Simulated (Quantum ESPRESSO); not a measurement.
# Dipole at the next field: 1T-SnBr2, 1 layer

How the rows were computed: Quantum ESPRESSO 7.5, PBE, GBRV ultrasoft; sawtooth field along the normal with dipole correction, ions clamped, threshold 1e-9 Ry; cell area 16.682 Å².

```tsv
field (V/Å)	dipole (e Å a cell)
0	0.00000
0.1	0.04387
0.2	0.08780
```

**Question.** What is the dipole at 0.4 V/Å, and what electrostatic thickness 4πα/A follows from the rows?

**Worked estimate.** The slope is (0.08780 − (0.00000))/0.2 = 0.4390 e Å²/V, so 4πα/A = 180.95 × 0.4390/16.682 = 4.76 Å. Linear response gives p = 0.00000 + 0.4390 × (0.4) = 0.17560 e Å; a parabola through the three rows gives 0.17584.

What the calculation gave: p = 0.17563 e Å. The line misses by 0.0 % of the induced dipole and the parabola by 0.1 %. The response is linear over this range.

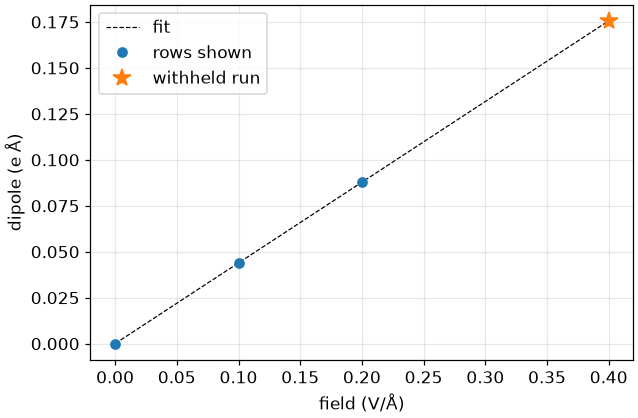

The rows shown, the fit and the withheld run.

Caveats: Electrons alone respond; local and semilocal functionals tend to overscreen.

Wall times in the study that this comes from, which may hold more runs than are used here (Quantum ESPRESSO's pw.x, SCF, PBE, SnBr2, 3 atoms, k-mesh 12×12×1, cutoff 40 Ry): 4 runs, 70 to 86 s each, on 4 MPI ranks of Arm Neoverse V1, shared host.

[Logs are printed without paths, hosts, clocks, repeated set-up lines and the standing remarks that a program may print on its own settings, such as how far it seeks lower states.]
